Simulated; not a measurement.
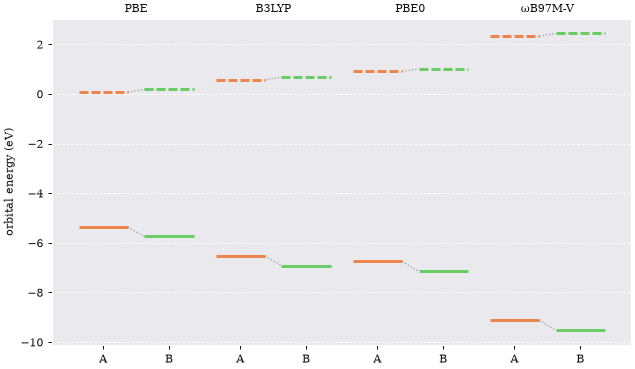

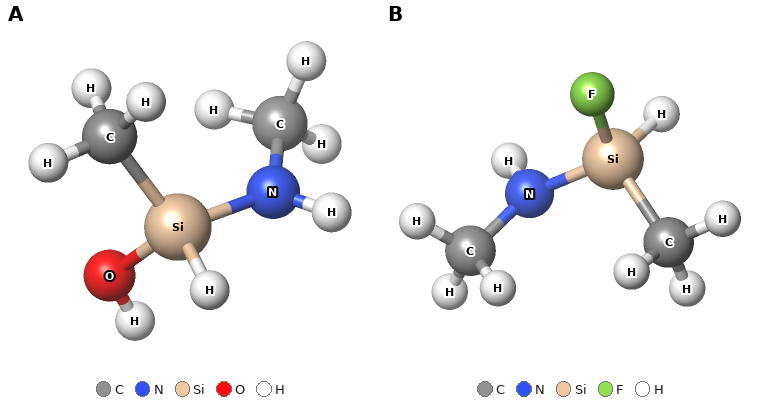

One change: A, C₂H₉NOSi (SMILES CN[Si@@H](C)O), becomes B, C₂H₈FNSi (SMILES CN[Si@H](C)F). OH on Si is replaced by F. HOMO (solid) and LUMO (dashed) computed in def2-TZVPP at PBE0-D4/def2-TZVP geometries, both minima by their frequencies, gas phase. Empty levels above zero depend strongly on the basis.

> What does the change do to HOMO and LUMO?

PBE: the HOMO falls by 0.37 eV, the LUMO rises by 0.11 eV, and the separation goes from 5.44 to 5.92 eV. B3LYP: the HOMO falls by 0.38 eV, the LUMO rises by 0.11 eV, and the separation goes from 7.09 to 7.59 eV. PBE0: the HOMO falls by 0.40 eV, the LUMO rises by 0.10 eV, and the separation goes from 7.66 to 8.16 eV. ωB97M-V: the HOMO falls by 0.42 eV, the LUMO rises by 0.12 eV, and the separation goes from 11.43 to 11.97 eV.

> Do the functionals agree on the effect?

They agree on the direction for both levels; the HOMO shift lies between −0.42 and −0.37 eV and the LUMO shift between 0.10 and 0.12 eV, while the separations themselves differ by up to 6.0 eV between functionals.

Caveats: one conformer of each flexible molecule.
